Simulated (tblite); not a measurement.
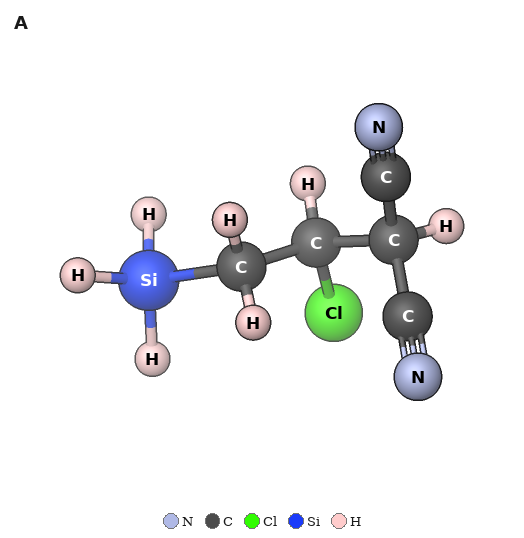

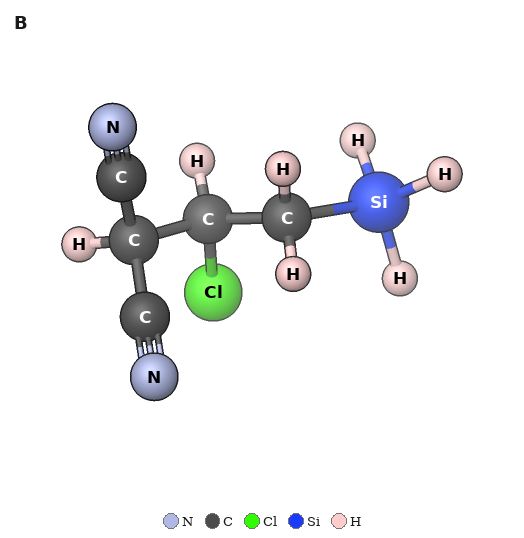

Distant atoms are faded towards the background colour. The geometry was computed by an optimisation with GFN2-xTB. A GFN2-xTB frequency run at this geometry shows a minimum.

### Are A and B the same structure? If not, how do they differ?

No. They are enantiomers, mirror images that no rotation superimposes: A is N#CC(C#N)[C@@H](Cl)C[SiH3] (R), B is N#CC(C#N)[C@H](Cl)C[SiH3] (S). Their energies are equal.

The GFN2-xTB harmonic vibrations run behind this (16 atoms in its input) needed 2.2 s of wall time on one thread of Intel Xeon at 2.5 GHz, with a peak memory of 0.18 GiB. The host was shared, so the time is rough.
